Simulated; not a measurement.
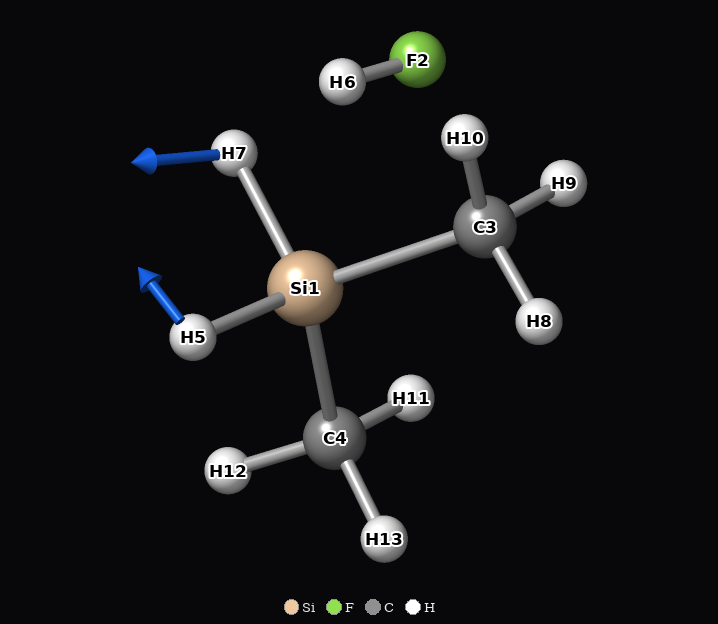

The arrows show one normal mode. Harmonic vibrations computed with RKS PBE0-D4/def2-TZVP at a stationary point of the same level.

### Describe the motion.

Mostly H–Si–H bending.

### Estimate its harmonic wavenumber.

1016 cm⁻¹; it is mode 18 of 33 counted from the lowest.

Timing: the PBE0-D4/def2-TZVP vibrational analysis behind this (13 atoms in its input) took 4.3 min of wall time on 4 threads of AMD EPYC. The host was shared, so the time is rough. The program was a development build.
